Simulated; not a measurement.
# FH7OSi3: molecular dynamics

Purpose: to follow the molecule's vibrations and see whether its bonds hold. The start is relaxed first. Runs: 150 steps of 1 fs under a Nosé-Hoover thermostat, set from 300 K to 600 K by a schedule; 150 steps of 0.5 fs under a Langevin thermostat at 50 K. SMILES of the start: O[Si](F)([SiH3])[SiH3].

Program: an electronic-structure code. Level of theory: RKS B3LYP-D4/STO-3G. These are calculated values, not measurements.

## Step 1: The structure to begin with

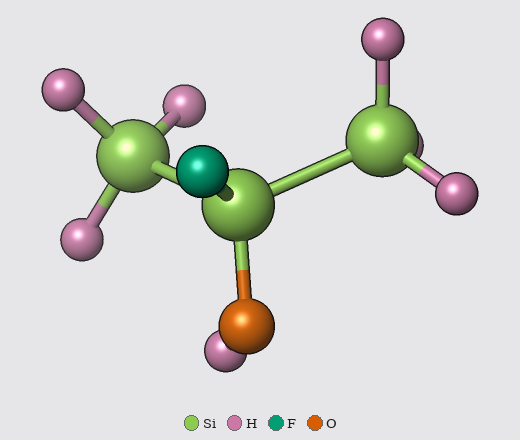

Start, viewed from a chosen angle; silicon green, hydrogen pink, fluorine teal, oxygen orange.

As a file:

```xyz
12

Si    0.0000    0.0000    0.0000
Si    0.0000    0.0000    2.2200
H    -1.3148   -0.4067    2.7074
H     1.0096   -0.9353    2.7074
H     0.3052    1.3420    2.7074
F     1.4994    0.0000   -0.5295
O    -0.7913    1.3709   -0.5594
H    -1.7491    1.1401   -0.7818
Si   -1.0456   -1.8115   -0.7393
H    -1.7029   -2.4846    0.3772
H    -2.0454   -1.4265   -1.7311
H    -0.0777   -2.7173   -1.3511
```

## Step 2: Preparing the start

input.yaml

```yaml
crystal:
  periodic: [false, false, false]
  atoms:
    - { symbol: Si, position_ang: [0.0, 0.0, 0.0] }
    - { symbol: Si, position_ang: [0.0, 0.0, 2.22] }
    - { symbol: H, position_ang: [-1.3148, -0.4067, 2.7074] }
    - { symbol: H, position_ang: [1.0096, -0.9353, 2.7074] }
    - { symbol: H, position_ang: [0.3052, 1.342, 2.7074] }
    - { symbol: F, position_ang: [1.4994, 0.0, -0.5295] }
    - { symbol: O, position_ang: [-0.7913, 1.3709, -0.5594] }
    - { symbol: H, position_ang: [-1.7491, 1.1401, -0.7818] }
    - { symbol: Si, position_ang: [-1.0456, -1.8115, -0.7393] }
    - { symbol: H, position_ang: [-1.7029, -2.4846, 0.3772] }
    - { symbol: H, position_ang: [-2.0454, -1.4265, -1.7311] }
    - { symbol: H, position_ang: [-0.0777, -2.7173, -1.3511] }
basis:
  gaussian: { orbitals: STO-3G }
hamiltonian:
  xc: b3lyp
  dispersion: d4
relax:
  f_tol: 0.02
  max_steps: 40
output:
  orbitals: {}
```

Run with:

```
dft run input.yaml --threads 1 --pin off --max-ram 2048MiB --backend cpu --events-out ev --progress --plain --runs-dir out
```

The program printed, shortened:

```text
Warning: RAYON_NUM_THREADS=1 ignored (pool sized by the plan → 1); use --threads N
[...]
Functional definition: B3LYP
[...]
587 factors; integrals over basis functions are off by at most 1.1e-5 eV
[...]
mean field -28169.62071321 eV, -1035.2144671559 hartree, gradient 2.7e-5 eV, S^2 0.000000; 0 other end points of the search recorded, 0 dependent functions left out
[...]
reference -28169.62091676 eV, -1035.2144746361 hartree; 33, 33 occupied and 11, 11 virtual orbitals, 587 factors
relax step   1: F+E_penalty+E_count = -28170.12009036 eV  Δ(F+E_penalty+E_count) = +0.000e0 eV  max|allowed force component| = 2.152e0 eV/Å  Δτ_max = 0.0000 Å  (21 SCF iters, accepted)
[...]
relax step   6: F+E_penalty+E_count = -28170.44374092 eV  Δ(F+E_penalty+E_count) = -9.609e-3 eV  max|allowed force component| = 2.044e-1 eV/Å  Δτ_max = 0.1000 Å  (24 SCF iters, accepted)
[...]
relax step  11: F+E_penalty+E_count = -28170.49574039 eV  Δ(F+E_penalty+E_count) = -1.028e-2 eV  max|allowed force component| = 6.117e-1 eV/Å  Δτ_max = 0.0766 Å  (24 SCF iters, accepted)
[...]
relax step  16: F+E_penalty+E_count = -28170.44380204 eV  Δ(F+E_penalty+E_count) = +7.557e-2 eV  max|allowed force component| = 2.419e0 eV/Å  Δτ_max = 0.1927 Å  (30 SCF iters, rejected (line search))
[...]
relax step  20: F+E_penalty+E_count = -28170.52370330 eV  Δ(F+E_penalty+E_count) = -5.470e-4 eV  max|allowed force component| = 1.192e-2 eV/Å  Δτ_max = 0.0374 Å  (25 SCF iters, accepted)
relax step  21: F+E_penalty+E_count = -28170.51826803 eV  Δ(F+E_penalty+E_count) = +5.435e-3 eV  max|allowed force component| = 2.949e-1 eV/Å  Δτ_max = 0.1924 Å  (24 SCF iters, rejected (line search))
```

## Step 3: The log goes on: start relaxed

The log, continued:

```text
relax step  22: F+E_penalty+E_count = -28170.52439014 eV  Δ(F+E_penalty+E_count) = -6.868e-4 eV  max|allowed force component| = 3.747e-2 eV/Å  Δτ_max = 0.0632 Å  (24 SCF iters, accepted)
relax step  23: F+E_penalty+E_count = -28170.52407444 eV  Δ(F+E_penalty+E_count) = +3.157e-4 eV  max|allowed force component| = 1.157e-1 eV/Å  Δτ_max = 0.0979 Å  (24 SCF iters, rejected (line search))
relax step  24: F+E_penalty+E_count = -28170.52486063 eV  Δ(F+E_penalty+E_count) = -4.705e-4 eV  max|allowed force component| = 3.500e-2 eV/Å  Δτ_max = 0.0478 Å  (25 SCF iters, accepted)
relax step  25: F+E_penalty+E_count = -28170.52508320 eV  Δ(F+E_penalty+E_count) = -2.226e-4 eV  max|allowed force component| = 4.285e-2 eV/Å  Δτ_max = 0.0478 Å  (25 SCF iters, accepted)
relax step  26: F+E_penalty+E_count = -28170.52509319 eV  Δ(F+E_penalty+E_count) = -9.993e-6 eV  max|allowed force component| = 9.663e-2 eV/Å  Δτ_max = 0.0632 Å  (25 SCF iters, accepted)
relax step  27: F+E_penalty+E_count = -28170.52553969 eV  Δ(F+E_penalty+E_count) = -4.465e-4 eV  max|allowed force component| = 6.297e-2 eV/Å  Δτ_max = 0.0123 Å  (18 SCF iters, accepted)
[...]
mean field -28170.04694086 eV, -1035.2301307328 hartree, gradient 1.2e-5 eV, S^2 0.000000; 0 other end points of the search recorded, 0 dependent functions left out
the calculation of the forces begins
reference -28170.04714560 eV, -1035.2301382569 hartree; 33, 33 occupied and 11, 11 virtual orbitals, 587 factors
relax step  28: F+E_penalty+E_count = -28170.52587134 eV  Δ(F+E_penalty+E_count) = -3.317e-4 eV  max|allowed force component| = 9.570e-3 eV/Å  Δτ_max = 0.0184 Å  (19 SCF iters, accepted)
these checks for a lower state are left out or cut short: starts, cluster_reference, orbital_swaps, neighbouring_geometries, increment
587 factors; integrals over basis functions are off by at most 1.7e-5 eV
mean field -28170.04715728 eV, -1035.2301386864 hartree, gradient 9.3e-6 eV, S^2 0.000000; 0 other end points of the search recorded, 0 dependent functions left out
the calculation of the forces begins
reference -28170.04736190 eV, -1035.2301462059 hartree; 33, 33 occupied and 11, 11 virtual orbitals, 587 factors
relax step  29: F+E_penalty+E_count = -28170.52604728 eV  Δ(F+E_penalty+E_count) = -1.759e-4 eV  max|allowed force component| = 1.503e-2 eV/Å  Δτ_max = 0.0340 Å  (25 SCF iters, accepted)
these checks for a lower state are left out or cut short: starts, cluster_reference, orbital_swaps, neighbouring_geometries, increment
587 factors; integrals over basis functions are off by at most 2.0e-5 eV
mean field -28170.04535687 eV, -1035.2300725226 hartree, gradient 1.0e-5 eV, S^2 0.000000; 0 other end points of the search recorded, 0 dependent functions left out
the calculation of the forces begins
reference -28170.04556174 eV, -1035.2300800514 hartree; 33, 33 occupied and 11, 11 virtual orbitals, 587 factors
relax step  30: F+E_penalty+E_count = -28170.52401276 eV  Δ(F+E_penalty+E_count) = +2.035e-3 eV  max|allowed force component| = 1.866e-1 eV/Å  Δτ_max = 0.1471 Å  (24 SCF iters, rejected (line search))
these checks for a lower state are left out or cut short: starts, cluster_reference, orbital_swaps, neighbouring_geometries, increment
587 factors; integrals over basis functions are off by at most 1.8e-5 eV
mean field -28170.04742001 eV, -1035.2301483414 hartree, gradient 9.9e-6 eV, S^2 0.000000; 0 other end points of the search recorded, 0 dependent functions left out
the calculation of the forces begins
reference -28170.04762461 eV, -1035.2301558602 hartree; 33, 33 occupied and 11, 11 virtual orbitals, 587 factors
relax step  31: F+E_penalty+E_count = -28170.52617707 eV  Δ(F+E_penalty+E_count) = -1.298e-4 eV  max|allowed force component| = 4.695e-2 eV/Å  Δτ_max = 0.0698 Å  (24 SCF iters, accepted)
these checks for a lower state are left out or cut short: starts, cluster_reference, orbital_swaps, neighbouring_geometries, increment
587 factors; integrals over basis functions are off by at most 1.9e-5 eV
mean field evaluation 224: about -28170.0474 eV, gradient 4.7e-4 eV
mean field -28170.04741606 eV, -1035.2301481961 hartree, gradient 2.6e-5 eV, S^2 0.000000; 0 other end points of the search recorded, 0 dependent functions left out
the calculation of the forces begins
reference -28170.04762068 eV, -1035.2301557158 hartree; 33, 33 occupied and 11, 11 virtual orbitals, 587 factors
relax step  32: F+E_penalty+E_count = -28170.52625078 eV  Δ(F+E_penalty+E_count) = -7.371e-5 eV  max|allowed force component| = 2.329e-2 eV/Å  Δτ_max = 0.0146 Å  (18 SCF iters, accepted)
these checks for a lower state are left out or cut short: starts, cluster_reference, orbital_swaps, neighbouring_geometries, increment
587 factors; integrals over basis functions are off by at most 1.9e-5 eV
mean field -28170.04746760 eV, -1035.2301500904 hartree, gradient 7.7e-6 eV, S^2 0.000000; 0 other end points of the search recorded, 0 dependent functions left out
the calculation of the forces begins
reference -28170.04767223 eV, -1035.2301576102 hartree; 33, 33 occupied and 11, 11 virtual orbitals, 587 factors
relax step  33: F+E_penalty+E_count = -28170.52631462 eV  Δ(F+E_penalty+E_count) = -6.384e-5 eV  max|allowed force component| = 2.704e-2 eV/Å  Δτ_max = 0.0084 Å  (19 SCF iters, accepted)
these checks for a lower state are left out or cut short: starts, cluster_reference, orbital_swaps, neighbouring_geometries, increment
587 factors; integrals over basis functions are off by at most 1.9e-5 eV
mean field -28170.04753356 eV, -1035.2301525144 hartree, gradient 1.2e-5 eV, S^2 0.000000; 0 other end points of the search recorded, 0 dependent functions left out
the calculation of the forces begins
reference -28170.04773821 eV, -1035.2301600350 hartree; 33, 33 occupied and 11, 11 virtual orbitals, 587 factors
relax step  34: F+E_penalty+E_count = -28170.52634550 eV  Δ(F+E_penalty+E_count) = -3.088e-5 eV  max|allowed force component| = 1.538e-2 eV/Å  Δτ_max = 0.0084 Å  (19 SCF iters, accepted)
587 factors; integrals over basis functions are off by at most 1.9e-5 eV
mean field -28170.04753356 eV, -1035.2301525144 hartree, gradient 1.2e-5 eV, S^2 0.000000; 1 other end points of the search recorded, 0 dependent functions left out
the calculation of the forces begins
reference -28170.04773821 eV, -1035.2301600350 hartree; 33, 33 occupied and 11, 11 virtual orbitals, 587 factors
Total energy: -28170.52655015 eV, -1035.2477560491 hartree
Atom 0 at    -0.224875     0.040426     0.058368 Å, force     0.015383    -0.007563    -0.006986 eV/Å
Atom 1 at     0.119234    -0.008577     2.308072 Å, force    -0.000581    -0.000068    -0.001161 eV/Å
Atom 2 at    -1.132505    -0.191389     3.006243 Å, force     0.000446    -0.000019     0.000025 eV/Å
Atom 3 at     0.981524    -1.111859     2.665361 Å, force     0.000499     0.000417    -0.000190 eV/Å
Atom 4 at     0.732032     1.207417     2.790976 Å, force    -0.000300     0.000260     0.000600 eV/Å
Atom 5 at     1.169724     0.399439    -0.759461 Å, force    -0.007232    -0.001983     0.006102 eV/Å
Atom 6 at    -1.285805     1.376334    -0.191993 Å, force    -0.008154     0.012228     0.003012 eV/Å
Atom 7 at    -1.445897     1.398398    -1.203504 Å, force     0.000295    -0.001700    -0.002102 eV/Å
Atom 8 at    -1.061161    -1.921069    -0.772909 Å, force    -0.001753    -0.003484    -0.000107 eV/Å
Atom 9 at    -2.142923    -2.406966     0.053015 Å, force    -0.000451     0.000799     0.001080 eV/Å
Atom 10 at    -1.574908    -1.760641    -2.114927 Å, force     0.000524     0.002037    -0.000960 eV/Å
Atom 11 at    -0.047039    -2.950412    -0.812043 Å, force     0.001321    -0.000925     0.000685 eV/Å
Dipole moment:    -0.028266    -0.123371    -0.132912 e Å
```

Wall time 87 s (1 thread of Arm Neoverse V2, shared host); peak memory 0.13 GiB.

Step by step, one in 2:

| step | energy from step 1 (eV) | largest force component (eV/Å) |
| --- | --- | --- |
| 1 | 0.0000 | 2.1517 |
| 3 | -0.2765 | 0.6496 |
| 5 | -0.3140 | 0.1793 |
| 7 | -0.3323 | 0.2113 |
| 9 | -0.3427 | 0.6500 |
| 11 | -0.3756 | 0.6117 |
| 13 | -0.3804 | 0.7319 |
| 15 | -0.3993 | 0.0704 |
| 17 | -0.4010 | 0.0613 |
| 19 | -0.4031 | 0.0220 |
| 21x | -0.3982 | 0.2949 |
| 23x | -0.4040 | 0.1157 |
| 25 | -0.4050 | 0.0429 |
| 27 | -0.4054 | 0.0630 |
| 29 | -0.4060 | 0.0150 |
| 31 | -0.4061 | 0.0470 |
| 33 | -0.4062 | 0.0270 |
| 34 | -0.4063 | 0.0154 |

Step 1 is the start. 5 steps were tried and not accepted (marked x).

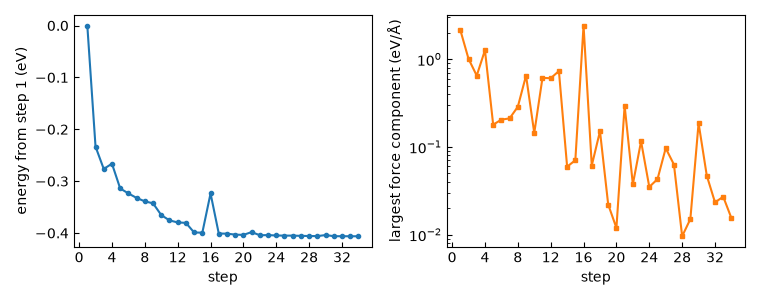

How energy and force went from step to step.

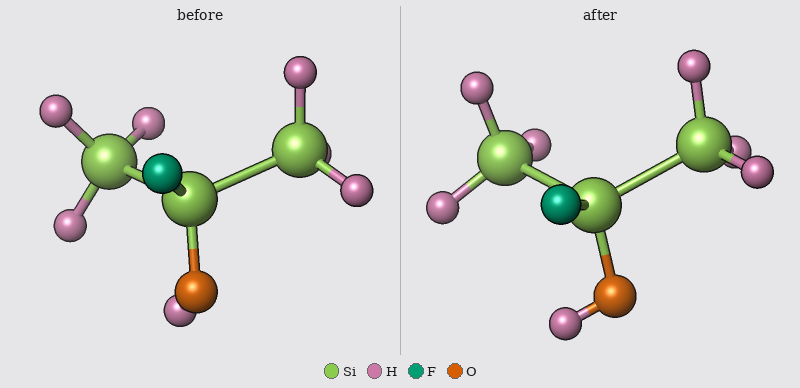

Before and after, at one scale.

After: Bond lengths: Si1–Si2 2.276 Å, Si2–H3 1.445 Å, Si2–H4 1.445 Å, Si2–H5 1.445 Å, Si1–F6 1.656 Å, Si1–O7 1.724 Å, O7–H8 1.024 Å, Si1–Si9 2.289 Å, Si9–H10 1.445 Å, Si9–H11 1.446 Å, Si9–H12 1.446 Å. Angles (14 of 19 angles, heavy atoms first): Si2–Si1–F6 111.4°, Si2–Si1–O7 104.7°, Si2–Si1–Si9 113.3°, F6–Si1–O7 106.2°, F6–Si1–Si9 108.3°, O7–Si1–Si9 112.7°, Si1–Si2–H3 110.4°, Si1–Si2–H4 110.5°, Si1–Si2–H5 112.1°, Si1–O7–H8 104.8°, Si1–Si9–H10 110.7°, Si1–Si9–H11 111.8°, Si1–Si9–H12 111.3°, H3–Si2–H4 107.5°.

## Step 4: Run 1

150 steps of 1 fs under a Nosé-Hoover thermostat, set from 300 K to 600 K by a schedule, from the relaxed start.

input.yaml

```yaml
crystal:
  periodic: [false, false, false]
  atoms:
    - { symbol: Si, position_ang: [-0.224875, 0.040426, 0.058368] }
    - { symbol: Si, position_ang: [0.119234, -0.008577, 2.308072] }
    - { symbol: H, position_ang: [-1.132505, -0.191389, 3.006243] }
    - { symbol: H, position_ang: [0.981524, -1.111859, 2.665361] }
    - { symbol: H, position_ang: [0.732032, 1.207417, 2.790976] }
    - { symbol: F, position_ang: [1.169724, 0.399439, -0.759461] }
    - { symbol: O, position_ang: [-1.285805, 1.376334, -0.191993] }
    - { symbol: H, position_ang: [-1.445897, 1.398398, -1.203504] }
    - { symbol: Si, position_ang: [-1.061161, -1.921069, -0.772909] }
    - { symbol: H, position_ang: [-2.142923, -2.406966, 0.053015] }
    - { symbol: H, position_ang: [-1.574908, -1.760641, -2.114927] }
    - { symbol: H, position_ang: [-0.047039, -2.950412, -0.812043] }
basis:
  gaussian: { orbitals: STO-3G }
hamiltonian:
  xc: b3lyp
  dispersion: d4
md:
  timestep: 1.0
  n_steps: 150
  ensemble: nvt_nose_hoover
  temperature: 300.0
  initial_velocities: maxwell_boltzmann
  seed: 962085
  nose_hoover: { tau: 50.0, chain_length: 1 }
  temperature_schedule:
    - { n_steps: 37, end_temperature: 300.0 }
    - { n_steps: 113, end_temperature: 600.0 }
```

Run with:

```
dft run input.yaml --threads 1 --pin off --max-ram 2048MiB --backend cpu --events-out ev --progress --plain --runs-dir out
```

The program printed, shortened:

```text
Warning: RAYON_NUM_THREADS=1 ignored (pool sized by the plan → 1); use --threads N
[...]
[... 1 set-up line as earlier in the session ...]
[...]
588 factors; integrals over basis functions are off by at most 1.5e-5 eV
[...]
mean field -28170.04752064 eV, -1035.2301520394 hartree, gradient 1.9e-5 eV, S^2 0.000000; 0 other end points of the search recorded, 0 dependent functions left out
[...]
reference -28170.04772591 eV, -1035.2301595830 hartree; 33, 33 occupied and 11, 11 virtual orbitals, 588 factors
md step     0: t =     0.00 fs  T =   300.0 K (target 300.0 K)  F+E_penalty+E_count = -28170.52633261 eV  E_kin = 0.387780 eV  conserved = -28170.13855261 eV  (22 SCF iters)
[...]
md step    18: t =    18.00 fs  T =   201.3 K (target 300.0 K)  F+E_penalty+E_count = -28170.38985155 eV  E_kin = 0.260181 eV  conserved = -28170.13812196 eV  (26 SCF iters, 3 dispersion substeps)
[...]
md step    36: t =    36.00 fs  T =   155.4 K (target 300.0 K)  F+E_penalty+E_count = -28170.29783384 eV  E_kin = 0.200892 eV  conserved = -28170.13546150 eV  (26 SCF iters, 3 dispersion substeps)
[...]
md step    54: t =    54.00 fs  T =   249.1 K (target 343.8 K)  F+E_penalty+E_count = -28170.35856116 eV  E_kin = 0.321923 eV  conserved = -28170.13475948 eV  (26 SCF iters, 3 dispersion substeps)
[...]
md step    72: t =    72.00 fs  T =   274.0 K (target 391.6 K)  F+E_penalty+E_count = -28170.25082052 eV  E_kin = 0.354234 eV  conserved = -28170.13037974 eV  (23 SCF iters, 3 dispersion substeps)
md step    73: t =    73.00 fs  T =   317.9 K (target 394.2 K)  F+E_penalty+E_count = -28170.30161243 eV  E_kin = 0.410866 eV  conserved = -28170.13292093 eV  (25 SCF iters, 3 dispersion substeps)
```

## Step 5: The output, continued: dynamics from the start

Output, continued, shortened:

```text
md step    74: t =    74.00 fs  T =   354.9 K (target 396.9 K)  F+E_penalty+E_count = -28170.34292088 eV  E_kin = 0.458748 eV  conserved = -28170.13594187 eV  (25 SCF iters, 3 dispersion substeps)
[...]
md step    93: t =    93.00 fs  T =   371.5 K (target 447.3 K)  F+E_penalty+E_count = -28170.16369054 eV  E_kin = 0.480164 eV  conserved = -28170.13431677 eV  (26 SCF iters, 3 dispersion substeps)
[...]
md step   112: t =   112.00 fs  T =   542.6 K (target 497.8 K)  F+E_penalty+E_count = -28170.13418222 eV  E_kin = 0.701360 eV  conserved = -28170.13112749 eV  (25 SCF iters, 3 dispersion substeps)
[...]
md step   131: t =   131.00 fs  T =   816.5 K (target 548.2 K)  F+E_penalty+E_count = -28170.03780309 eV  E_kin = 1.055448 eV  conserved = -28170.12443129 eV  (25 SCF iters, 5 dispersion substeps)
[...]
Atom 2 at     1.536167    -0.381280     2.718846 Å, force    -0.563438     0.207663    -0.299974 eV/Å
Atom 3 at    -0.366535     1.142880     3.156440 Å, force     0.835857    -2.099263    -1.330342 eV/Å
Atom 4 at    -0.627176    -1.262109     2.583128 Å, force    -0.091015     0.000553     0.429861 eV/Å
Atom 5 at     1.119074     0.498512    -0.864390 Å, force    -0.148967     0.609729     0.064498 eV/Å
Atom 6 at    -1.568882     1.161933    -0.137230 Å, force    -0.220372     0.835484    -0.280746 eV/Å
Atom 7 at    -1.913171     1.070631    -1.103745 Å, force     0.301002    -0.080614     0.321259 eV/Å
Atom 8 at    -0.900211    -1.868685    -0.718173 Å, force    -1.018499    -1.001316     0.990255 eV/Å
Atom 9 at    -2.321347    -1.571153    -0.930737 Å, force     0.371983    -0.630916    -0.138705 eV/Å
Atom 10 at    -0.286228    -2.175928    -1.949933 Å, force     0.246694    -0.231473    -0.964317 eV/Å
Atom 11 at    -0.754943    -3.095841     0.126926 Å, force    -0.161579     1.131043    -0.492632 eV/Å
Dipole moment:     0.029146    -0.019441    -0.121482 e Å
```

Wall time 6.1 min (1 thread of Arm Neoverse V2, shared host); peak memory 0.12 GiB.

## Step 6: The trajectory

The trajectory, every 11 steps (energies from step 0):

| time (fs) | T (K) | potential energy change (meV/atom) | conserved energy change (meV/atom) |
| --- | --- | --- | --- |
| 0.0 | 300 | 0.0 | 0.00 |
| 11.0 | 186 | 12.8 | 0.31 |
| 22.0 | 115 | 21.5 | 0.56 |
| 33.0 | 125 | 22.2 | 0.58 |
| 44.0 | 178 | 18.3 | 0.24 |
| 55.0 | 299 | 9.0 | 0.09 |
| 66.0 | 276 | 18.6 | 0.54 |
| 77.0 | 275 | 26.9 | 0.94 |
| 88.0 | 385 | 24.1 | 0.43 |
| 99.0 | 334 | 39.2 | 0.48 |
| 110.0 | 458 | 38.9 | 0.81 |
| 121.0 | 638 | 40.3 | 1.12 |
| 132.0 | 805 | 44.1 | 1.26 |
| 143.0 | 1080 | 37.6 | 1.21 |
| 150.0 | 1049 | 53.5 | 1.15 |

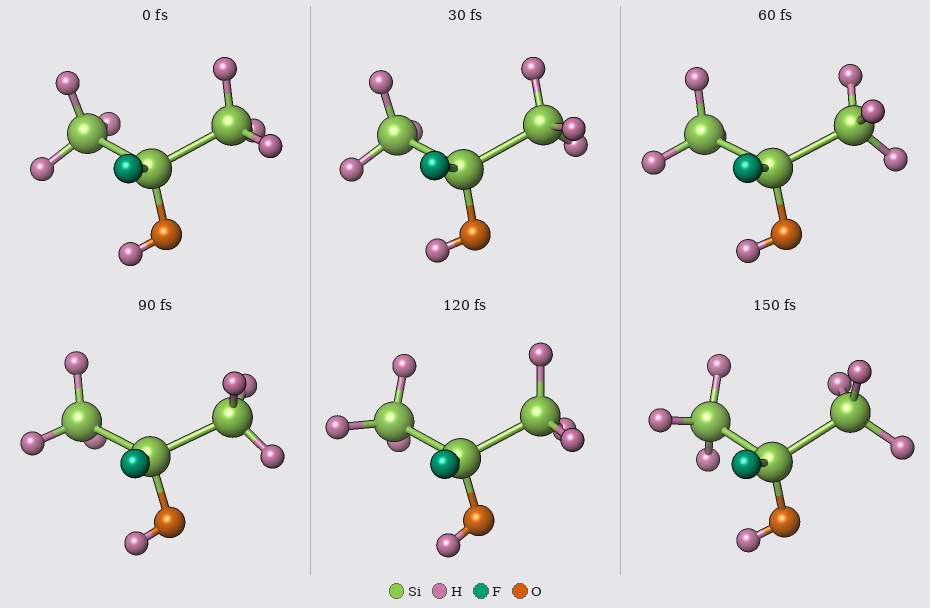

Six frames of the run, seen from a chosen angle. Sticks join atoms within a bonding distance in each frame.

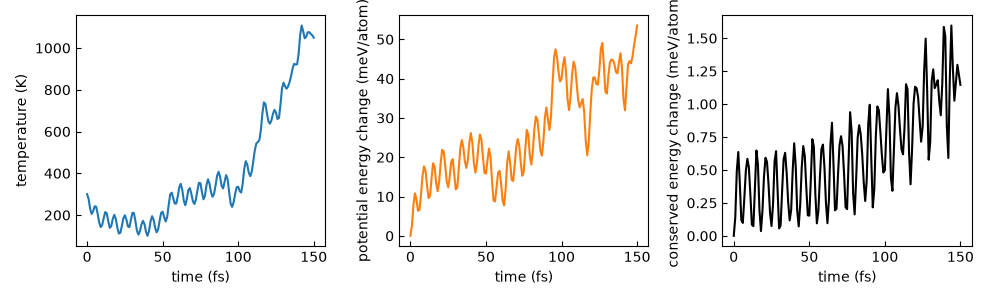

Traces against time; each panel has its own scale.

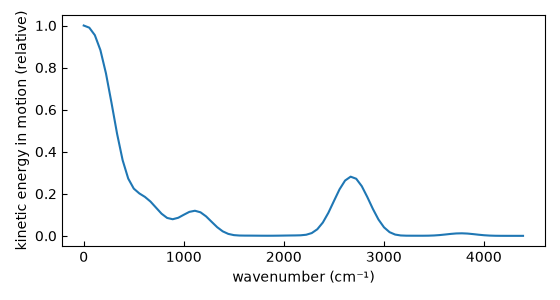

Power spectrum of the mass-weighted velocities; a run of 150 fs resolves no finer than about 440 cm⁻¹.

(Continued in part 2 of 2.)
